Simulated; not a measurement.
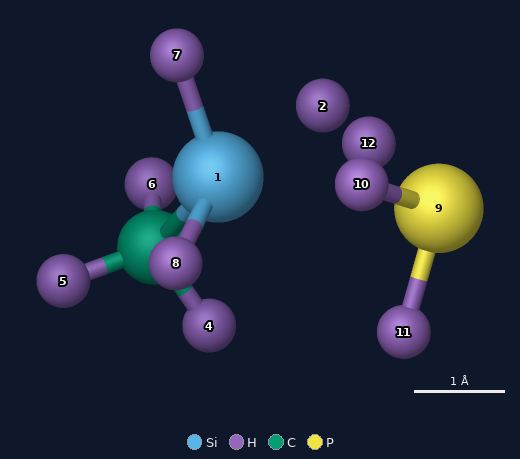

*The starting structure (ball-and-stick view, seen at a tilt; atoms are numbered from 1 in the order of the input).*

Run report: CH9PSi, molecular dynamics (part 1 of 3)

The run: molecular dynamics of CH9PSi. Method and program: RKS PBE-D4/6-31G*.

It belongs to a series of runs on one base structure; here: dynamics from the highest image of the converged band. Figures and captions count atoms from 1; the log counts them from 0 in places.

Log
```
Engine: dft, aarch64-unknown-linux-gnu
Functional definition: PBE
  parameter kappa = 0.804
  parameter beta = 0.06672455060314922
  exchange = pbe_x(kappa = kappa, mu = beta*pi^2/3)
  correlation = pbe_c(beta = beta)
995 factors; their error is unknown
mean field evaluation 1: about -18329.4978 eV, gradient 4.8e1 eV
mean field evaluation 2: about -18321.6131 eV, gradient 6.8e1 eV
mean field evaluation 4: about -18335.2341 eV, gradient 3.3e0 eV
mean field evaluation 8: about -18335.2831 eV, gradient 3.2e-1 eV
mean field evaluation 16: about -18335.2187 eV, gradient 1.8e-4 eV
mean field -18335.21871948 eV, -673.8068598834 hartree, gradient 4.6e-5 eV, S^2 0.000000; 0 other end points of the search recorded, 0 dependent functions left out
the calculation of the forces begins
reference -18335.21875343 eV, -673.8068611308 hartree; 22, 22 occupied and 49, 49 virtual orbitals, 995 factors
md step     0: t =     0.00 fs  T =   100.0 K  F+E_penalty+E_count = -18335.45267258 eV  E_kin = 0.129260 eV  conserved = -18335.32341258 eV  (27 SCF iters)
these checks for a lower state are left out or cut short: starts, cluster_reference, orbital_swaps, neighbouring_geometries, increment
995 factors; their error is unknown
mean field -18335.21825309 eV, -673.8068427439 hartree, gradient 1.8e-5 eV, S^2 0.000000; 0 other end points of the search recorded, 0 dependent functions left out
the calculation of the forces begins
reference -18335.21828704 eV, -673.8068439916 hartree; 22, 22 occupied and 49, 49 virtual orbitals, 995 factors
md step     1: t =     0.50 fs  T =    99.4 K  F+E_penalty+E_count = -18335.45184276 eV  E_kin = 0.128452 eV  conserved = -18335.32339070 eV  (29 SCF iters)
[... from here on the SCF iterations and repeated set-up lines of each step are left out, up to the last step ...]
md step     2: t =     1.00 fs  T =    97.7 K  F+E_penalty+E_count = -18335.44963659 eV  E_kin = 0.126314 eV  conserved = -18335.32332265 eV  (29 SCF iters)
md step     3: t =     1.50 fs  T =    95.9 K  F+E_penalty+E_count = -18335.44714299 eV  E_kin = 0.123920 eV  conserved = -18335.32322328 eV  (29 SCF iters)
md step     4: t =     2.00 fs  T =    95.0 K  F+E_penalty+E_count = -18335.44595153 eV  E_kin = 0.122838 eV  conserved = -18335.32311385 eV  (29 SCF iters)
md step     5: t =     2.50 fs  T =    96.6 K  F+E_penalty+E_count = -18335.44782301 eV  E_kin = 0.124808 eV  conserved = -18335.32301523 eV  (29 SCF iters)
md step     6: t =     3.00 fs  T =   101.7 K  F+E_penalty+E_count = -18335.45436562 eV  E_kin = 0.131424 eV  conserved = -18335.32294197 eV  (29 SCF iters)
md step     7: t =     3.50 fs  T =   111.3 K  F+E_penalty+E_count = -18335.46681220 eV  E_kin = 0.143914 eV  conserved = -18335.32289862 eV  (29 SCF iters)
md step     8: t =     4.00 fs  T =   126.2 K  F+E_penalty+E_count = -18335.48595224 eV  E_kin = 0.163070 eV  conserved = -18335.32288220 eV  (28 SCF iters)
md step     9: t =     4.50 fs  T =   146.5 K  F+E_penalty+E_count = -18335.51219323 eV  E_kin = 0.189307 eV  conserved = -18335.32288665 eV  (28 SCF iters)
md step    10: t =     5.00 fs  T =   172.3 K  F+E_penalty+E_count = -18335.54566812 eV  E_kin = 0.222756 eV  conserved = -18335.32291183 eV  (27 SCF iters)
md step    11: t =     5.50 fs  T =   203.7 K  F+E_penalty+E_count = -18335.58626331 eV  E_kin = 0.263292 eV  conserved = -18335.32297104 eV  (27 SCF iters)
md step    12: t =     6.00 fs  T =   240.1 K  F+E_penalty+E_count = -18335.63345500 eV  E_kin = 0.310360 eV  conserved = -18335.32309484 eV  (27 SCF iters)
md step    13: t =     6.50 fs  T =   280.5 K  F+E_penalty+E_count = -18335.68589430 eV  E_kin = 0.362565 eV  conserved = -18335.32332900 eV  (27 SCF iters)
md step    14: t =     7.00 fs  T =   322.6 K  F+E_penalty+E_count = -18335.74077864 eV  E_kin = 0.417055 eV  conserved = -18335.32372315 eV  (27 SCF iters)
md step    15: t =     7.50 fs  T =   362.8 K  F+E_penalty+E_count = -18335.79319483 eV  E_kin = 0.468892 eV  conserved = -18335.32430240 eV  (27 SCF iters, 3 dispersion substeps)
md step    16: t =     8.00 fs  T =   395.2 K  F+E_penalty+E_count = -18335.83584988 eV  E_kin = 0.510826 eV  conserved = -18335.32502421 eV  (27 SCF iters, 3 dispersion substeps)
md step    17: t =     8.50 fs  T =   413.2 K  F+E_penalty+E_count = -18335.85985707 eV  E_kin = 0.534134 eV  conserved = -18335.32572353 eV  (27 SCF iters, 3 dispersion substeps)
md step    18: t =     9.00 fs  T =   411.0 K  F+E_penalty+E_count = -18335.85731750 eV  E_kin = 0.531226 eV  conserved = -18335.32609188 eV  (27 SCF iters, 3 dispersion substeps)
md step    19: t =     9.50 fs  T =   386.9 K  F+E_penalty+E_count = -18335.82587983 eV  E_kin = 0.500121 eV  conserved = -18335.32575931 eV  (27 SCF iters, 3 dispersion substeps)
md step    20: t =    10.00 fs  T =   347.6 K  F+E_penalty+E_count = -18335.77389850 eV  E_kin = 0.449356 eV  conserved = -18335.32454207 eV  (28 SCF iters, 3 dispersion substeps)
md step    21: t =    10.50 fs  T =   309.2 K  F+E_penalty+E_count = -18335.72245292 eV  E_kin = 0.399678 eV  conserved = -18335.32277528 eV  (28 SCF iters, 3 dispersion substeps)
md step    22: t =    11.00 fs  T =   292.7 K  F+E_penalty+E_count = -18335.69973423 eV  E_kin = 0.378387 eV  conserved = -18335.32134714 eV  (27 SCF iters, 3 dispersion substeps)
md step    23: t =    11.50 fs  T =   314.6 K  F+E_penalty+E_count = -18335.72776396 eV  E_kin = 0.406609 eV  conserved = -18335.32115472 eV  (27 SCF iters, 3 dispersion substeps)
md step    24: t =    12.00 fs  T =   376.9 K  F+E_penalty+E_count = -18335.80946161 eV  E_kin = 0.487123 eV  conserved = -18335.32233905 eV  (28 SCF iters, 3 dispersion substeps)
md step    25: t =    12.50 fs  T =   466.1 K  F+E_penalty+E_count = -18335.92664465 eV  E_kin = 0.602480 eV  conserved = -18335.32416433 eV  (27 SCF iters, 3 dispersion substeps)
md step    26: t =    13.00 fs  T =   560.8 K  F+E_penalty+E_count = -18336.05062042 eV  E_kin = 0.724933 eV  conserved = -18335.32568700 eV  (28 SCF iters, 3 dispersion substeps)
md step    27: t =    13.50 fs  T =   642.0 K  F+E_penalty+E_count = -18336.15620772 eV  E_kin = 0.829797 eV  conserved = -18335.32641030 eV  (28 SCF iters, 3 dispersion substeps)
md step    28: t =    14.00 fs  T =   698.9 K  F+E_penalty+E_count = -18336.22972281 eV  E_kin = 0.903342 eV  conserved = -18335.32638092 eV  (28 SCF iters, 3 dispersion substeps)
md step    29: t =    14.50 fs  T =   729.6 K  F+E_penalty+E_count = -18336.26904641 eV  E_kin = 0.943143 eV  conserved = -18335.32590292 eV  (28 SCF iters, 3 dispersion substeps)
md step    30: t =    15.00 fs  T =   738.2 K  F+E_penalty+E_count = -18336.27952228 eV  E_kin = 0.954255 eV  conserved = -18335.32526750 eV  (27 SCF iters, 3 dispersion substeps)
md step    31: t =    15.50 fs  T =   731.1 K  F+E_penalty+E_count = -18336.26965589 eV  E_kin = 0.945009 eV  conserved = -18335.32464727 eV  (28 SCF iters, 3 dispersion substeps)
md step    32: t =    16.00 fs  T =   715.0 K  F+E_penalty+E_count = -18336.24835483 eV  E_kin = 0.924247 eV  conserved = -18335.32410828 eV  (27 SCF iters, 3 dispersion substeps)
md step    33: t =    16.50 fs  T =   696.3 K  F+E_penalty+E_count = -18336.22371453 eV  E_kin = 0.900058 eV  conserved = -18335.32365644 eV  (28 SCF iters, 3 dispersion substeps)
md step    34: t =    17.00 fs  T =   680.4 K  F+E_penalty+E_count = -18336.20272989 eV  E_kin = 0.879448 eV  conserved = -18335.32328154 eV  (27 SCF iters, 3 dispersion substeps)
md step    35: t =    17.50 fs  T =   671.8 K  F+E_penalty+E_count = -18336.19132229 eV  E_kin = 0.868345 eV  conserved = -18335.32297715 eV  (27 SCF iters, 3 dispersion substeps)
md step    36: t =    18.00 fs  T =   674.3 K  F+E_penalty+E_count = -18336.19434461 eV  E_kin = 0.871595 eV  conserved = -18335.32274925 eV  (27 SCF iters, 3 dispersion substeps)
md step    37: t =    18.50 fs  T =   690.7 K  F+E_penalty+E_count = -18336.21543469 eV  E_kin = 0.892820 eV  conserved = -18335.32261511 eV  (27 SCF iters, 3 dispersion substeps)
md step    38: t =    19.00 fs  T =   722.7 K  F+E_penalty+E_count = -18336.25672030 eV  E_kin = 0.934120 eV  conserved = -18335.32260042 eV  (27 SCF iters, 3 dispersion substeps)
md step    39: t =    19.50 fs  T =   770.3 K  F+E_penalty+E_count = -18336.31842455 eV  E_kin = 0.995690 eV  conserved = -18335.32273431 eV  (26 SCF iters, 3 dispersion substeps)
md step    40: t =    20.00 fs  T =   832.0 K  F+E_penalty+E_count = -18336.39844152 eV  E_kin = 1.075397 eV  conserved = -18335.32304482 eV  (26 SCF iters, 3 dispersion substeps)
md step    41: t =    20.50 fs  T =   903.9 K  F+E_penalty+E_count = -18336.49196425 eV  E_kin = 1.168413 eV  conserved = -18335.32355079 eV  (27 SCF iters, 3 dispersion substeps)
md step    42: t =    21.00 fs  T =   980.2 K  F+E_penalty+E_count = -18336.59129605 eV  E_kin = 1.267051 eV  conserved = -18335.32424470 eV  (26 SCF iters, 3 dispersion substeps)
md step    43: t =    21.50 fs  T =  1052.9 K  F+E_penalty+E_count = -18336.68608710 eV  E_kin = 1.361017 eV  conserved = -18335.32507054 eV  (27 SCF iters, 3 dispersion substeps)
md step    44: t =    22.00 fs  T =  1112.9 K  F+E_penalty+E_count = -18336.76436045 eV  E_kin = 1.438472 eV  conserved = -18335.32588815 eV  (26 SCF iters, 3 dispersion substeps)
md step    45: t =    22.50 fs  T =  1151.4 K  F+E_penalty+E_count = -18336.81480200 eV  E_kin = 1.488352 eV  conserved = -18335.32645030 eV  (27 SCF iters, 3 dispersion substeps)
md step    46: t =    23.00 fs  T =  1163.6 K  F+E_penalty+E_count = -18336.83055651 eV  E_kin = 1.504120 eV  conserved = -18335.32643652 eV  (27 SCF iters, 3 dispersion substeps)
md step    47: t =    23.50 fs  T =  1151.4 K  F+E_penalty+E_count = -18336.81386808 eV  E_kin = 1.488263 eV  conserved = -18335.32560489 eV  (27 SCF iters, 3 dispersion substeps)
md step    48: t =    24.00 fs  T =  1125.8 K  F+E_penalty+E_count = -18336.77922938 eV  E_kin = 1.455176 eV  conserved = -18335.32405354 eV  (27 SCF iters, 3 dispersion substeps)
md step    49: t =    24.50 fs  T =  1105.4 K  F+E_penalty+E_count = -18336.75130163 eV  E_kin = 1.428899 eV  conserved = -18335.32240215 eV  (27 SCF iters, 3 dispersion substeps)
md step    50: t =    25.00 fs  T =  1109.3 K  F+E_penalty+E_count = -18336.75542268 eV  E_kin = 1.433876 eV  conserved = -18335.32154671 eV  (26 SCF iters, 3 dispersion substeps)
md step    51: t =    25.50 fs  T =  1146.9 K  F+E_penalty+E_count = -18336.80454068 eV  E_kin = 1.482536 eV  conserved = -18335.32200435 eV  (27 SCF iters, 3 dispersion substeps)
md step    52: t =    26.00 fs  T =  1213.3 K  F+E_penalty+E_count = -18336.89183122 eV  E_kin = 1.568374 eV  conserved = -18335.32345762 eV  (26 SCF iters, 3 dispersion substeps)
md step    53: t =    26.50 fs  T =  1292.1 K  F+E_penalty+E_count = -18336.99520074 eV  E_kin = 1.670158 eV  conserved = -18335.32504308 eV  (25 SCF iters, 3 dispersion substeps)
md step    54: t =    27.00 fs  T =  1364.5 K  F+E_penalty+E_count = -18337.08975295 eV  E_kin = 1.763715 eV  conserved = -18335.32603795 eV  (27 SCF iters, 3 dispersion substeps)
md step    55: t =    27.50 fs  T =  1417.6 K  F+E_penalty+E_count = -18337.15866174 eV  E_kin = 1.832427 eV  conserved = -18335.32623521 eV  (27 SCF iters, 3 dispersion substeps)
md step    56: t =    28.00 fs  T =  1447.5 K  F+E_penalty+E_count = -18337.19682779 eV  E_kin = 1.870990 eV  conserved = -18335.32583742 eV  (26 SCF iters, 3 dispersion substeps)
md step    57: t =    28.50 fs  T =  1456.9 K  F+E_penalty+E_count = -18337.20840904 eV  E_kin = 1.883233 eV  conserved = -18335.32517555 eV  (28 SCF iters, 3 dispersion substeps)
md step    58: t =    29.00 fs  T =  1452.6 K  F+E_penalty+E_count = -18337.20212348 eV  E_kin = 1.877612 eV  conserved = -18335.32451165 eV  (27 SCF iters, 3 dispersion substeps)
md step    59: t =    29.50 fs  T =  1441.5 K  F+E_penalty+E_count = -18337.18726412 eV  E_kin = 1.863276 eV  conserved = -18335.32398799 eV  (27 SCF iters, 3 dispersion substeps)
md step    60: t =    30.00 fs  T =  1429.5 K  F+E_penalty+E_count = -18337.17142329 eV  E_kin = 1.847784 eV  conserved = -18335.32363880 eV  (27 SCF iters, 3 dispersion substeps)
md step    61: t =    30.50 fs  T =  1420.7 K  F+E_penalty+E_count = -18337.15978962 eV  E_kin = 1.836351 eV  conserved = -18335.32343822 eV  (28 SCF iters, 3 dispersion substeps)
md step    62: t =    31.00 fs  T =  1417.4 K  F+E_penalty+E_count = -18337.15541498 eV  E_kin = 1.832079 eV  conserved = -18335.32333575 eV  (28 SCF iters, 3 dispersion substeps)
md step    63: t =    31.50 fs  T =  1420.9 K  F+E_penalty+E_count = -18337.15990336 eV  E_kin = 1.836623 eV  conserved = -18335.32328081 eV  (27 SCF iters, 3 dispersion substeps)
md step    64: t =    32.00 fs  T =  1431.9 K  F+E_penalty+E_count = -18337.17413498 eV  E_kin = 1.850897 eV  conserved = -18335.32323749 eV  (27 SCF iters, 3 dispersion substeps)
md step    65: t =    32.50 fs  T =  1451.0 K  F+E_penalty+E_count = -18337.19879087 eV  E_kin = 1.875599 eV  conserved = -18335.32319149 eV  (27 SCF iters, 3 dispersion substeps)
md step    66: t =    33.00 fs  T =  1478.7 K  F+E_penalty+E_count = -18337.23455933 eV  E_kin = 1.911407 eV  conserved = -18335.32315241 eV  (27 SCF iters, 3 dispersion substeps)
md step    67: t =    33.50 fs  T =  1515.4 K  F+E_penalty+E_count = -18337.28198608 eV  E_kin = 1.958834 eV  conserved = -18335.32315177 eV  (27 SCF iters, 3 dispersion substeps)
md step    68: t =    34.00 fs  T =  1561.0 K  F+E_penalty+E_count = -18337.34099760 eV  E_kin = 2.017761 eV  conserved = -18335.32323661 eV  (27 SCF iters, 3 dispersion substeps)
md step    69: t =    34.50 fs  T =  1614.4 K  F+E_penalty+E_count = -18337.41019817 eV  E_kin = 2.086739 eV  conserved = -18335.32345891 eV  (27 SCF iters, 3 dispersion substeps)
md step    70: t =    35.00 fs  T =  1672.8 K  F+E_penalty+E_count = -18337.48611537 eV  E_kin = 2.162255 eV  conserved = -18335.32386047 eV  (26 SCF iters, 3 dispersion substeps)
md step    71: t =    35.50 fs  T =  1731.5 K  F+E_penalty+E_count = -18337.56264432 eV  E_kin = 2.238191 eV  conserved = -18335.32445288 eV  (26 SCF iters, 3 dispersion substeps)
md step    72: t =    36.00 fs  T =  1783.9 K  F+E_penalty+E_count = -18337.63100315 eV  E_kin = 2.305813 eV  conserved = -18335.32519014 eV  (27 SCF iters, 3 dispersion substeps)
md step    73: t =    36.50 fs  T =  1821.6 K  F+E_penalty+E_count = -18337.68058779 eV  E_kin = 2.354646 eV  conserved = -18335.32594146 eV  (26 SCF iters, 3 dispersion substeps)
md step    74: t =    37.00 fs  T =  1837.1 K  F+E_penalty+E_count = -18337.70112580 eV  E_kin = 2.374653 eV  conserved = -18335.32647290 eV  (26 SCF iters, 3 dispersion substeps)
md step    75: t =    37.50 fs  T =  1825.6 K  F+E_penalty+E_count = -18337.68630672 eV  E_kin = 2.359830 eV  conserved = -18335.32647636 eV  (26 SCF iters, 3 dispersion substeps)
md step    76: t =    38.00 fs  T =  1789.1 K  F+E_penalty+E_count = -18337.63829954 eV  E_kin = 2.312599 eV  conserved = -18335.32570046 eV  (26 SCF iters, 3 dispersion substeps)
md step    77: t =    38.50 fs  T =  1738.3 K  F+E_penalty+E_count = -18337.57107059 eV  E_kin = 2.246873 eV  conserved = -18335.32419804 eV  (26 SCF iters, 3 dispersion substeps)
md step    78: t =    39.00 fs  T =  1691.5 K  F+E_penalty+E_count = -18337.50895594 eV  E_kin = 2.186439 eV  conserved = -18335.32251733 eV  (26 SCF iters, 3 dispersion substeps)
md step    79: t =    39.50 fs  T =  1668.4 K  F+E_penalty+E_count = -18337.47809542 eV  E_kin = 2.156573 eV  conserved = -18335.32152270 eV  (27 SCF iters, 3 dispersion substeps)
md step    80: t =    40.00 fs  T =  1680.3 K  F+E_penalty+E_count = -18337.49369377 eV  E_kin = 2.171901 eV  conserved = -18335.32179234 eV  (25 SCF iters, 3 dispersion substeps)
md step    81: t =    40.50 fs  T =  1724.1 K  F+E_penalty+E_count = -18337.55165675 eV  E_kin = 2.228521 eV  conserved = -18335.32313526 eV  (27 SCF iters, 3 dispersion substeps)
md step    82: t =    41.00 fs  T =  1784.4 K  F+E_penalty+E_count = -18337.63131090 eV  E_kin = 2.306543 eV  conserved = -18335.32476754 eV  (27 SCF iters, 3 dispersion substeps)
md step    83: t =    41.50 fs  T =  1841.9 K  F+E_penalty+E_count = -18337.70677371 eV  E_kin = 2.380832 eV  conserved = -18335.32594146 eV  (27 SCF iters, 3 dispersion substeps)
md step    84: t =    42.00 fs  T =  1881.4 K  F+E_penalty+E_count = -18337.75821544 eV  E_kin = 2.431855 eV  conserved = -18335.32636009 eV  (27 SCF iters, 3 dispersion substeps)
md step    85: t =    42.50 fs  T =  1896.0 K  F+E_penalty+E_count = -18337.77686593 eV  E_kin = 2.450726 eV  conserved = -18335.32613966 eV  (26 SCF iters, 3 dispersion substeps)
md step    86: t =    43.00 fs  T =  1886.4 K  F+E_penalty+E_count = -18337.76389357 eV  E_kin = 2.438336 eV  conserved = -18335.32555715 eV  (26 SCF iters, 3 dispersion substeps)
md step    87: t =    43.50 fs  T =  1858.0 K  F+E_penalty+E_count = -18337.72655573 eV  E_kin = 2.401693 eV  conserved = -18335.32486275 eV  (27 SCF iters, 3 dispersion substeps)
md step    88: t =    44.00 fs  T =  1818.2 K  F+E_penalty+E_count = -18337.67443422 eV  E_kin = 2.350217 eV  conserved = -18335.32421715 eV  (28 SCF iters, 3 dispersion substeps)
md step    89: t =    44.50 fs  T =  1774.1 K  F+E_penalty+E_count = -18337.61687682 eV  E_kin = 2.293182 eV  conserved = -18335.32369519 eV  (28 SCF iters, 3 dispersion substeps)
md step    90: t =    45.00 fs  T =  1731.7 K  F+E_penalty+E_count = -18337.56168031 eV  E_kin = 2.238362 eV  conserved = -18335.32331819 eV  (27 SCF iters, 3 dispersion substeps)
md step    91: t =    45.50 fs  T =  1695.4 K  F+E_penalty+E_count = -18337.51461510 eV  E_kin = 2.191538 eV  conserved = -18335.32307751 eV  (27 SCF iters, 3 dispersion substeps)
md step    92: t =    46.00 fs  T =  1668.3 K  F+E_penalty+E_count = -18337.47943763 eV  E_kin = 2.156486 eV  conserved = -18335.32295155 eV  (27 SCF iters, 3 dispersion substeps)
md step    93: t =    46.50 fs  T =  1651.9 K  F+E_penalty+E_count = -18337.45815706 eV  E_kin = 2.135245 eV  conserved = -18335.32291172 eV  (27 SCF iters, 3 dispersion substeps)
md step    94: t =    47.00 fs  T =  1646.7 K  F+E_penalty+E_count = -18337.45142586 eV  E_kin = 2.128495 eV  conserved = -18335.32293056 eV  (27 SCF iters, 3 dispersion substeps)
md step    95: t =    47.50 fs  T =  1652.4 K  F+E_penalty+E_count = -18337.45894154 eV  E_kin = 2.135954 eV  conserved = -18335.32298750 eV  (27 SCF iters, 3 dispersion substeps)
md step    96: t =    48.00 fs  T =  1668.5 K  F+E_penalty+E_count = -18337.47976243 eV  E_kin = 2.156689 eV  conserved = -18335.32307376 eV  (27 SCF iters, 3 dispersion substeps)
md step    97: t =    48.50 fs  T =  1693.7 K  F+E_penalty+E_count = -18337.51245396 eV  E_kin = 2.189258 eV  conserved = -18335.32319555 eV  (27 SCF iters, 3 dispersion substeps)
md step    98: t =    49.00 fs  T =  1726.5 K  F+E_penalty+E_count = -18337.55501826 eV  E_kin = 2.231645 eV  conserved = -18335.32337367 eV  (27 SCF iters, 3 dispersion substeps)
md step    99: t =    49.50 fs  T =  1764.6 K  F+E_penalty+E_count = -18337.60461864 eV  E_kin = 2.280981 eV  conserved = -18335.32363741 eV  (25 SCF iters, 3 dispersion substeps)
md step   100: t =    50.00 fs  T =  1805.0 K  F+E_penalty+E_count = -18337.65718894 eV  E_kin = 2.333175 eV  conserved = -18335.32401411 eV  (28 SCF iters, 3 dispersion substeps)
md step   101: t =    50.50 fs  T =  1843.3 K  F+E_penalty+E_count = -18337.70710121 eV  E_kin = 2.382591 eV  conserved = -18335.32450984 eV  (27 SCF iters, 3 dispersion substeps)
md step   102: t =    51.00 fs  T =  1873.8 K  F+E_penalty+E_count = -18337.74717829 eV  E_kin = 2.422093 eV  conserved = -18335.32508536 eV  (27 SCF iters, 3 dispersion substeps)
md step   103: t =    51.50 fs  T =  1890.6 K  F+E_penalty+E_count = -18337.76943377 eV  E_kin = 2.443811 eV  conserved = -18335.32562281 eV  (27 SCF iters, 3 dispersion substeps)
md step   104: t =    52.00 fs  T =  1888.5 K  F+E_penalty+E_count = -18337.76696945 eV  E_kin = 2.441057 eV  conserved = -18335.32591271 eV  (27 SCF iters, 3 dispersion substeps)
md step   105: t =    52.50 fs  T =  1865.6 K  F+E_penalty+E_count = -18337.73714007 eV  E_kin = 2.411441 eV  conserved = -18335.32569863 eV  (27 SCF iters, 3 dispersion substeps)
md step   106: t =    53.00 fs  T =  1826.1 K  F+E_penalty+E_count = -18337.68520053 eV  E_kin = 2.360381 eV  conserved = -18335.32481975 eV  (27 SCF iters, 3 dispersion substeps)
md step   107: t =    53.50 fs  T =  1781.5 K  F+E_penalty+E_count = -18337.62624571 eV  E_kin = 2.302815 eV  conserved = -18335.32343091 eV  (26 SCF iters, 3 dispersion substeps)
md step   108: t =    54.00 fs  T =  1748.6 K  F+E_penalty+E_count = -18337.58239418 eV  E_kin = 2.260293 eV  conserved = -18335.32210126 eV  (26 SCF iters, 3 dispersion substeps)
md step   109: t =    54.50 fs  T =  1742.7 K  F+E_penalty+E_count = -18337.57413629 eV  E_kin = 2.252584 eV  conserved = -18335.32155214 eV  (26 SCF iters, 3 dispersion substeps)
md step   110: t =    55.00 fs  T =  1769.8 K  F+E_penalty+E_count = -18337.60982277 eV  E_kin = 2.287696 eV  conserved = -18335.32212707 eV  (27 SCF iters, 3 dispersion substeps)
```

Cost: the PBE-D4/6-31G* dynamics run behind this (12 atoms in its input) needed 6.5 min of wall time on one thread of Arm Neoverse V2, with a peak memory of 0.12 GiB. Command: `dft run input.yaml --threads 1 --pin off --max-ram 2048MiB --backend cpu --events-out ev --progress --plain --runs-dir out`. The host was shared, so the time is rough. The program was a development build.
